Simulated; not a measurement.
**Fe$_{2}$NF$_{3}$: density, localisation and related maps**

Input

```
crystal:
  lattice:
    - [4.906731827, 0.0, 0.0]
    - [-2.4533659135, 4.2493544117, 0.0]
    - [0.0, 0.0, 3.1635974972]
  atoms:
    - { symbol: Fe, position: [0.3333333333, 0.6666666667, 0.0], spin: 3.75 }
    - { symbol: Fe, position: [0.6666666667, 0.3333333333, 0.0], spin: -3.75 }
    - { symbol: "N", position: [0.0, 0.0, 0.0] }
    - { symbol: F, position: [0.5000020897, 4.1794e-06, 0.5] }
    - { symbol: F, position: [0.5000020897, 0.4999979103, 0.5] }
    - { symbol: F, position: [0.9999958206, 0.4999979103, 0.5] }
basis:
  ecutwfc: 420
kpoints:
  mp_grid: { grid: [12, 12, 12] }
hamiltonian:
  xc: pbe
scf:
  occupations: { method: gaussian, width: 0.1 }
output:
  forces: true
  stress: true
  eigenvalues: true
  populations: true
  write_density: true
  write_potential: true
  elf: true
  volumetric_format: npy
magnetization:
  spin_polarized: true
relax:
  adjacent_minimum: "off"
  f_tol: 0.01
  max_steps: 80
  cell: { stress_tol: 0.05 }
```

Run with:

```sh
dft run input.yaml --threads 1 --pin off --max-ram 2560MiB --backend cpu --events-out ev --progress --plain --runs-dir out
```

Below, planes, directions and counts refer to the cell of the magnetic structure (a = 4.89 Å, b = 4.89 Å, c = 3.17 Å, α = 90.00°, β = 90.00°, γ = 120.00°).

The fields are those of the run's last geometry, not of the input's.

Space group P6/mmm; a structure generated by program, which may or may not match a known phase; the SCF solution may not be the lowest one; the program warned that another magnetic order may lie lower; spin-polarised.

Computed with DFT PBE, scalar-relativistic, plane waves, PAW.

The density is the valence pseudo-density of a PAW calculation; it isn't the true density close to the nuclei.

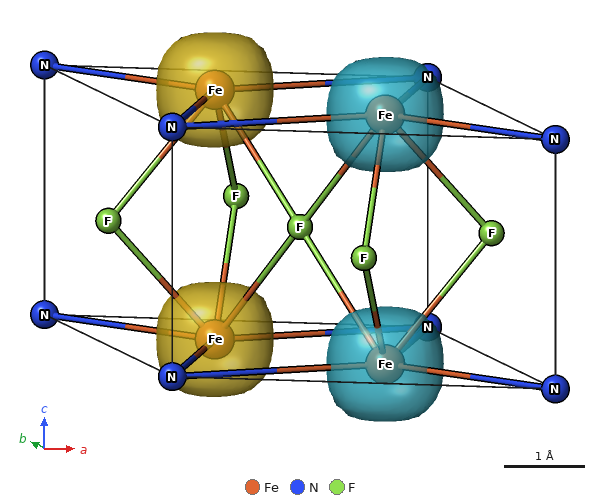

Figure 1. Isosurfaces of the spin density (up minus down) at +0.4 (yellow) and −0.4 e/Å³ (cyan), seen slightly off an axis. Sticks mark near contacts.

Which atoms carry the moments, and with what signs?

Answer. The largest spin moments sit on Fe: +3.4 μB and −3.4 μB in one cell of 6 atoms: antiferromagnetic in this solution, which needn't be the ground state, with every nearest magnetic neighbour opposed. The cell of the calculation (6 atoms) carries 0.0 μB of net spin moment.

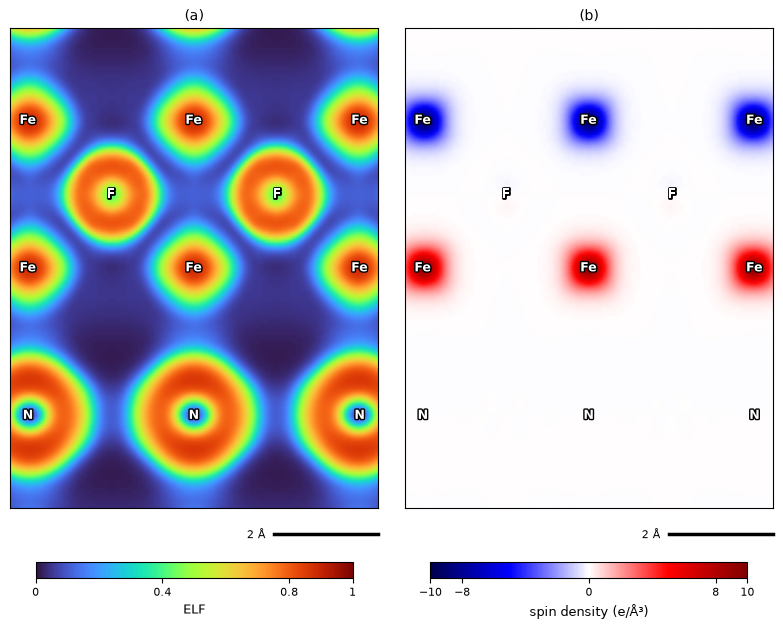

Figure 2. (a) ELF; (b) spin density (up minus down) on the (110) plane of the cell of the magnetic structure.

Interpret the plot.

Answer.
- The plane passes through Fe, N and F nuclei.
- Fe–F (2.12 Å): the ELF peaks at about 0.80 in the valence shell of F, 0.6 Å from its nucleus, and is about 0.10 at the midpoint (no localised pair shows between them).
- Fe–N (2.82 Å): the ELF is about 0.20 at the midpoint (no shared electron pair shows on this line).
- The features right at Fe lie inside the PAW spheres, where the map follows smoothed inner orbitals and isn't to be read closely.

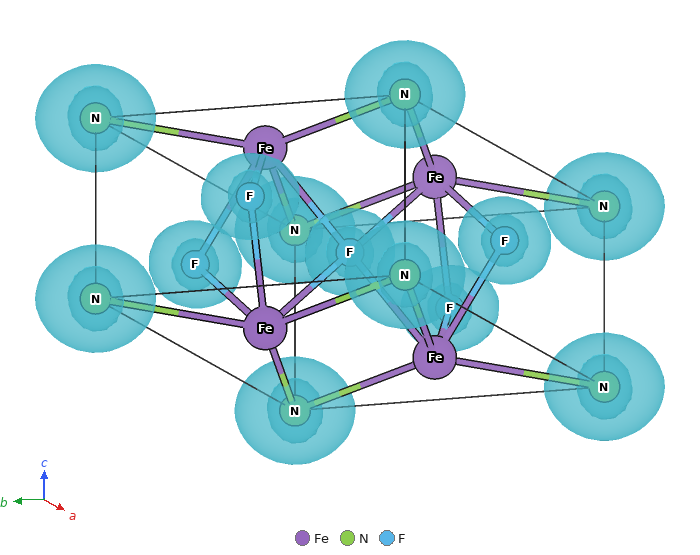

Figure 3. Isosurface of the electron localisation function at 0.75 (cyan), seen at an oblique angle. Only the valence region is drawn (cores and ρ < 0.01 e/Å³ removed). Sticks mark near contacts.

Where are the electrons localised?

Answer. At this value the surface marks out three regions wrapped around F (the valence shell of each) and one region wrapped around N (its valence shell), counted in one cell of 6 atoms. Any copies at cell faces, edges or corners count once.

Timing: the PBE cell relaxation behind this (6 atoms in its input) took 5.6 min of wall time on one thread of Intel Xeon at 2.6 GHz (Ice Lake), with a peak memory of 0.83 GiB. The host was shared, so the time is rough. The program was a development build.
